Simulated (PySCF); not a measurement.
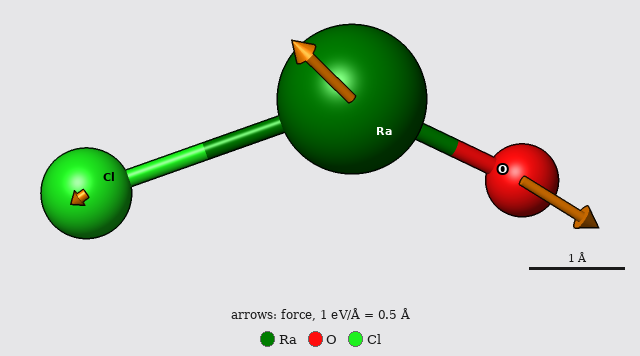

Starting geometry of RaOCl (charge −1) with the computed forces as orange arrows. A ball-and-stick model, seen at a tilt.

Computed with RKS PBE0, Ra CRENBL with ECP78, O def2-SVP, Cl def2-SVP; non-relativistic Hamiltonian with scalar-relativistic core potentials; density fitting (PySCF 2.14.0). Set-up: symmetry kept (Cs).

**What follows when this structure is relaxed?**

It isn't relaxed: the largest force vector, on the O atom, is 2.05 eV/Å. The final displacements have little in common with the starting forces (cosine between the two patterns 0.28). The atom that moves furthest after the best rigid fit is the Ra atom (0.23 Å). By element the largest moves are Ra 0.23 Å, O 0.18 Å, Cl 0.14 Å. Near-neighbour distances that change, for instance: O–Ra 2.094 → 2.188 Å, Cl–Ra 2.967 → 3.003 Å. Among the angles between lasting bonds that change: O–Ra–Cl 131.8° → 115.6°. After 7 geometry steps the energy has fallen by 14.5 kJ/mol. Largest force component: 1.8 eV/Å at the start, 0.015 eV/Å at the end. Cost: 10 s on 2 threads of Arm Neoverse V1, on a shared host, peak memory 0.41 GiB.

Limits of the set-up: the basis has no diffuse functions, which an anion needs.
